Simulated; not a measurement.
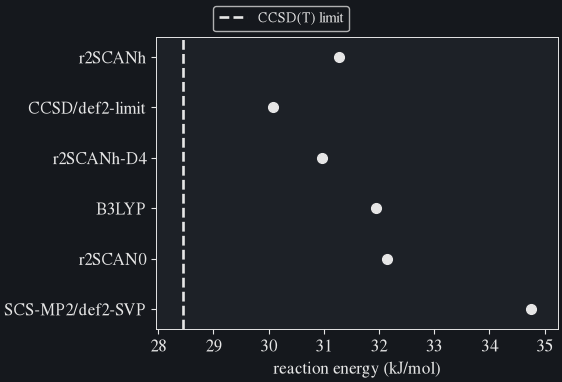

Electronic reaction energy of GaH₂OBr ([OH][GaH][Br]) + H₂Se ([SeH2]) → GaH₃SeO ([OH][GaH][SeH]) + HBr (Br) (SMILES in brackets) at several levels (functionals in def2-TZVPP unless a basis is named), isolated molecules at PBE0-D4 triple-zeta geometries, minima by their frequencies, no zero-point or thermal terms. The line is frozen-core CCSD(T) at the basis limit (MP2 extrapolated from triple and quadruple zeta, plus CCSD(T) less MP2 in a smaller set). No dispersion term is added to r2SCANh, B3LYP and r2SCAN0. The distance of SCS-MP2/def2-SVP to the limit includes basis error.

**What range do the values span, the line included?**

From 28.5 kJ/mol (CCSD(T) limit) to 34.7 kJ/mol (SCS-MP2/def2-SVP).

**Give the values.**

| level | kJ/mol | less CCSD(T) limit |
| --- | --- | --- |
| r2SCANh | 31.3 | 2.8 |
| CCSD/def2-limit | 30.1 | 1.6 |
| r2SCANh-D4 | 31.0 | 2.5 |
| B3LYP | 31.9 | 3.5 |
| r2SCAN0 | 32.2 | 3.7 |
| SCS-MP2/def2-SVP | 34.7 | 6.3 |
| CCSD(T) limit | 28.5 | 0.0 |

Note: no scalar relativity up to krypton; outer-core shells are correlated without core-valence functions, which makes the correlated values less sure.
